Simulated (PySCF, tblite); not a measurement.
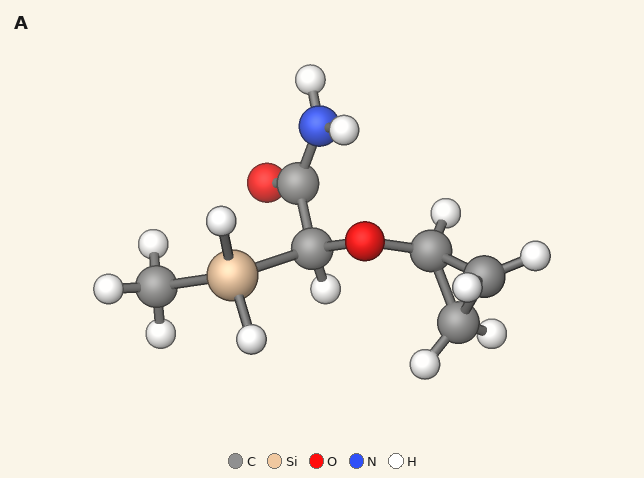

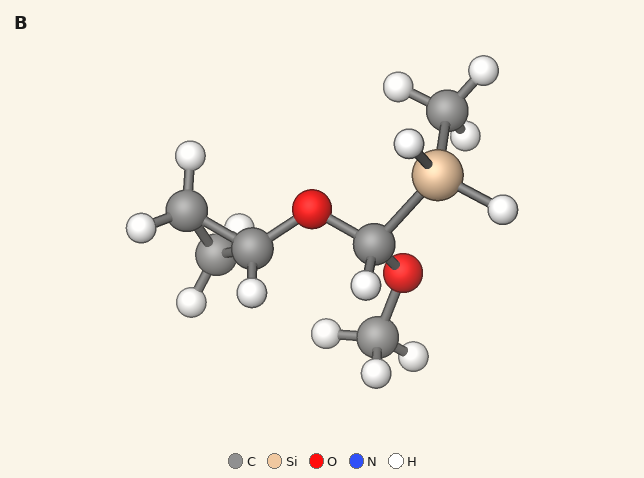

Two related species, optimised with GFN2-xTB; properties computed with PySCF 2.14.0. Both: charge 0, singlet.

> Identify both.

A is C6H13NO2Si (C[SiH2][C@H](OC1CC1)C(N)=O), B is C6H14O2Si (CO[C@H](OC1CC1)[SiH2]C).

Compare them. With PBE0/pcSseg-1: dipole moment (D), HOMO–LUMO gap (eV), HOMO energy (Kohn–Sham orbital) (eV), shielding of Si (ppm), Hirshfeld charge of Si (e), IAO charge of Si (e). With GFN2-xTB: mean Si–C length (Å), mean Si–H length (Å).

| quantity | A | B |
| --- | --- | --- |
| dipole moment (D) | 2.53 | 1.95 |
| HOMO–LUMO gap (eV) | 7.47 | 8.38 |
| HOMO energy (Kohn–Sham orbital) (eV) | −6.99 | −7.09 |
| shielding of Si (ppm) | 382.1 | 391.2 |
| Hirshfeld charge of Si (e) | 0.34 | 0.33 |
| IAO charge of Si (e) | 0.79 | 0.79 |
| mean Si–C length (Å) | 1.908 | 1.905 |
| mean Si–H length (Å) | 1.468 | 1.468 |

Each is one conformer, and GFN2-xTB frequency runs at these geometries show minima.

The geometry is semi-empirical. Around Si such bond lengths and angles can be off by a tenth of an ångström or more and by several degrees, and values that hang on the shape move with them.

Wall time of the runs with 23 atoms in the input: PBE0/pcSseg-1 NMR shielding in PySCF (2 runs), 88 s to 1.8 min each. They ran on one thread of Arm Neoverse N1. The hosts were shared, so the times are rough.
